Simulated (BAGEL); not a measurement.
# UHF/6-31G(d) (density fitting with qzvpp-jkfit, spherical functions) run of CCuO (SMILES [O+]#[C-]->[Cu])

Aim: the electronic atomisation energy of CCuO at UHF/6-31G* (density fitting with qzvpp-jkfit, spherical functions), from 4 runs. 

The calculation is run with BAGEL 1.2.2.

## Step 1: The structure to begin with

The species is CCuO (3 atoms), typed as a doublet with charge 0. As SMILES, `[O+]#[C-]->[Cu]`. The shape comes from GFN2-xTB, which is rough for such elements, and wasn't checked as a minimum.

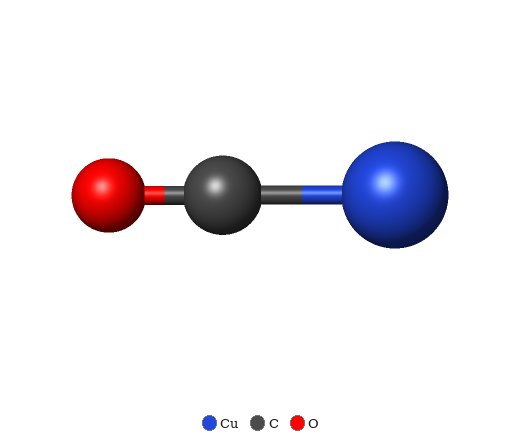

Viewed from a chosen angle; copper blue, carbon dark grey, oxygen red.

## Step 2: A single-point energy at UHF/6-31G(d) (density fitting with qzvpp-jkfit, spherical functions)

hf.json

```json
{ "bagel" : [

{
  "title" : "molecule",
  "basis" : "6-31gs.json",
  "df_basis" : "qzvpp-jkfit",
  "angstrom" : true,
  "geometry" : [
    { "atom" : "Cu", "xyz" : [   -0.015250,    0.020630,   -1.608240 ] },
    { "atom" : "C", "xyz" : [    0.002160,   -0.002740,    0.204610 ] },
    { "atom" : "O", "xyz" : [    0.013100,   -0.017890,    1.403630 ] }
  ]
},
{
  "title" : "uhf",
  "nopen" : 1
},
{
  "title" : "print",
  "file" : "orbitals.molden",
  "orbitals" : true
}

]}
```

The basis set 6-31G* is read from a file made from the Basis Set Exchange's data (not shown).

Command:

```console
$ BAGEL_NUM_THREADS=1 BAGEL hf.json > hf.out
```

The log of the run:

```text
* using 1 threads per process

  ===============================================================
  ===============================================================

  *** Geometry ***

  { "atom" : "Cu", "xyz" : [     -0.028818,      0.038985,     -3.039133 ] },
  { "atom" : "C", "xyz" : [      0.004082,     -0.005178,      0.386657 ] },
  { "atom" : "O", "xyz" : [      0.024755,     -0.033807,      2.652476 ] },

  Number of auxiliary basis functions:      416

  Since a DF basis is specified, we compute 2- and 3-index integrals:
    o Being stored without compression. Storage requirement is 0.013 GB

  Number of basis functions:       62
  Number of electrons      :       43

    * METHOD: MOLECULE                             0.27

  *** Open-shell HF ***

  === Nuclear Repulsion ===
   112.7230780284

      * DIIS with orbital gradients will be used.

  === UHF iteration (6-31gs.json) ===
      0      -1750.79819518          0.08692312           0.08
      1      -1749.13526254          0.21035198           0.09
      2      -1749.30035066          0.17000177           0.10
      3      -1751.27912410          0.01035182           0.10
      4      -1751.29539144          0.00418241           0.10
      5      -1751.29856164          0.00230965           0.10
      6      -1751.29952670          0.00099632           0.10
      7      -1751.29983210          0.00031046           0.10
      8      -1751.29988196          0.00008452           0.10
      9      -1751.29988649          0.00004628           0.10
     10      -1751.29988728          0.00002224           0.09
     11      -1751.29988784          0.00000411           0.10
     12      -1751.29988832          0.00000280           0.09
     13      -1751.29988870          0.00000229           0.10
     14      -1751.29988913          0.00000169           0.10
     15      -1751.29988960          0.00000088           0.13
     16      -1751.29988987          0.00000059           0.11
     17      -1751.29989002          0.00000045           0.10
     18      -1751.29989009          0.00000041           0.10
     19      -1751.29989021          0.00000021           0.09
     20      -1751.29989024          0.00000009           0.10
     21      -1751.29989024          0.00000006           0.12
     22      -1751.29989024          0.00000003           0.11
     23      -1751.29989024          0.00000001           0.11
     24      -1751.29989024          0.00000001           0.11
    * SCF iteration converged.

    * S^2 (UHF) is 0.7543

    * Permanent dipole moment:
           (   -0.011045,     0.014162,    -1.064548) a.u.

    * METHOD: UHF                                  2.71

    * METHOD: PRINT                                0.01

  ===============================================================
```

Run time: 3.3 s. Hardware: 1 thread of Intel Xeon Platinum 8488C (Sapphire Rapids), shared host.

## Step 3: The C atom at the same level

job.json

```json
{ "bagel" : [

{
  "title" : "molecule",
  "basis" : "6-31gs.json",
  "df_basis" : "qzvpp-jkfit",
  "angstrom" : true,
  "geometry" : [
    { "atom" : "C", "xyz" : [    0.000000,    0.000000,    0.000000 ] }
  ]
},
{
  "title" : "uhf",
  "nopen" : 2
},
{
  "title" : "print",
  "file" : "orbitals.molden",
  "orbitals" : true
}

]}
```

The basis set 6-31G* is read from a file made from the Basis Set Exchange's data (not shown).

Run the same way, it converges to -37.68057 Eh (log not shown).

## Step 4: The Cu atom

calc.json

```json
{ "bagel": [

{
  "title": "molecule",
  "basis": "6-31gs.json",
  "df_basis": "qzvpp-jkfit",
  "angstrom": "true",
  "geometry": [
    { "atom": "Cu", "xyz": [    0.000000,    0.000000,    0.000000 ] }
  ]
},
{
  "title": "uhf",
  "nopen": 1
},
{
  "title": "print",
  "file": "orbitals.molden",
  "orbitals": "true"
}

]}
```

The basis set 6-31G* is read from a file made from the Basis Set Exchange's data (not shown).

Run the same way, it converges to -1638.56361 Eh (log not shown).

## Step 5: The O atom at the same level

calc.json

```json
{ "bagel": [

{
  "title": "molecule",
  "basis": "6-31gs.json",
  "df_basis": "qzvpp-jkfit",
  "angstrom": true,
  "geometry": [
    { "atom": "O", "xyz": [    0.000000,    0.000000,    0.000000 ] }
  ]
},
{
  "title": "uhf",
  "nopen": 2
},
{
  "title": "print",
  "file": "orbitals.molden",
  "orbitals": true
}

]}
```

The basis set 6-31G* is read from a file made from the Basis Set Exchange's data (not shown).

Run the same way, it converges to -74.78316 Eh (log not shown).

## Step 6: Outcome

At UHF/6-31G* (density fitting with qzvpp-jkfit, spherical functions):

| quantity | value |
| --- | --- |
| molecule: total energy | -1751.29989 Eh |
| molecule: dipole moment | 2.71 D |
| molecule: ⟨S²⟩ | 0.754 |
| C atom: total energy | -37.68057 Eh |
| C atom: dipole moment | 0.00 D |
| C atom: ⟨S²⟩ | 2.005 |
| Cu atom: total energy | -1638.56361 Eh |
| Cu atom: dipole moment | 0.00 D |
| Cu atom: ⟨S²⟩ | 0.750 |
| O atom: total energy | -74.78316 Eh |
| O atom: dipole moment | 0.00 D |
| O atom: ⟨S²⟩ | 2.006 |
| electronic atomisation energy | 7.416 eV |

**Reading.** Taking the molecule apart into free atoms costs 7.42 eV (716 kJ/mol), before zero-point energy and without spin-orbit coupling. Hartree–Fock lacks the correlation of the bonding pairs, which as a rule makes this value much too low; in minimal bases other errors can mask that.
